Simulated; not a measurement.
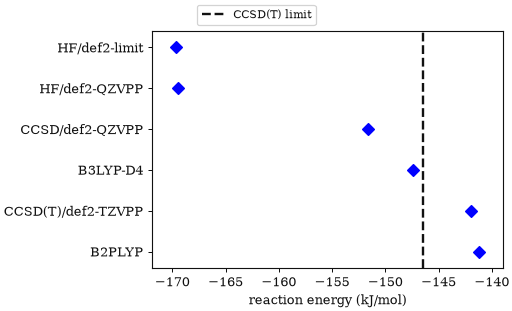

Electronic reaction energy of Li₂O ([Li][O][Li]) + HF (F) → LiF ([Li][F]) + LiHO ([Li][OH]) (SMILES in brackets) at several levels (functionals in def2-TZVPP unless a basis is named), isolated molecules at PBE0-D4 triple-zeta geometries, minima by their frequencies, no zero-point or thermal terms. The line is frozen-core CCSD(T) at the basis limit (MP2 extrapolated from triple and quadruple zeta, plus CCSD(T) less MP2 in a smaller set). B2PLYP holds a correlation term that converges slowly with the basis, so part of the distance to the limit is basis error. No dispersion term is added to B2PLYP. The distance of CCSD/def2-QZVPP and CCSD(T)/def2-TZVPP to the limit includes basis error. The limit lies 4.5 kJ/mol from CCSD(T)/def2-TZVPP, so the line itself is uncertain by a part of that.

What range do the values span, the line included?

Answer. From −169.6 kJ/mol (HF/def2-limit) to −141.2 kJ/mol (B2PLYP).

Give the values.

Answer.
```csv
level,kJ/mol,less CCSD(T) limit
HF/def2-limit,−169.6,−23.2
HF/def2-QZVPP,−169.5,−23.0
CCSD/def2-QZVPP,−151.6,−5.1
B3LYP-D4,−147.4,−0.9
CCSD(T)/def2-TZVPP,−142.0,4.5
B2PLYP,−141.2,5.3
CCSD(T) limit,−146.5,0.0
```

Caveats: outer-core shells are correlated without core-valence functions, which makes the correlated values less sure.
